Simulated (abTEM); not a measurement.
# Rocking curve of the 200 reflection of Sr₃SbN

Sr₃SbN, cubic, space group Pm3̄m (No. 221); a = 5.216 Å. A beam of 200 keV electrons is tilted in steps through the Bragg condition of 200 (1.0 on the axis, a tilt of 4.81 mrad), in a multislice simulation (abTEM) with the atoms at rest. It is also turned 55 mrad off the zone axis [001], so that at the Bragg condition 81 % or more of the intensity stays in the row of reflections through the direct beam and 200.

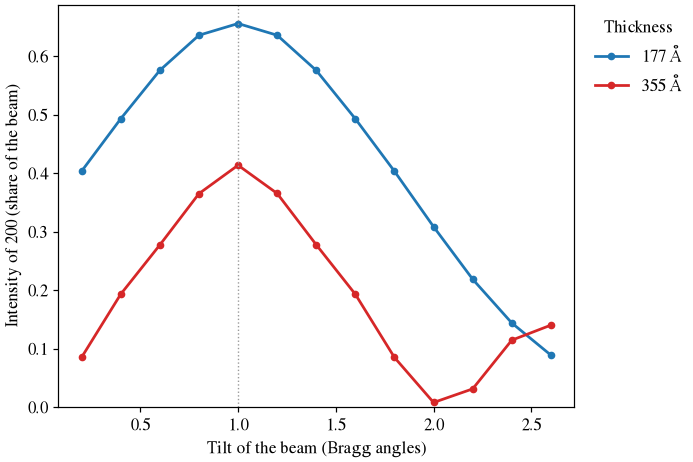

Behind 177 Å the curve is a single broad hump of 66 %. Behind 355 Å the highest value shown is 41 %, at the Bragg condition. The potential includes the change by bonding. With free atoms alone the curve for 355 Å would differ by up to 7 % of its highest value; such differences let electron diffraction measure bonding. Whether Sr₃SbN takes this structure at room conditions isn't tested here.

Cost of the run (abTEM, rocking curves, Sr3SbN): 23 s of wall time on 1 thread of AMD EPYC 9R14 (Zen 4), shared host.
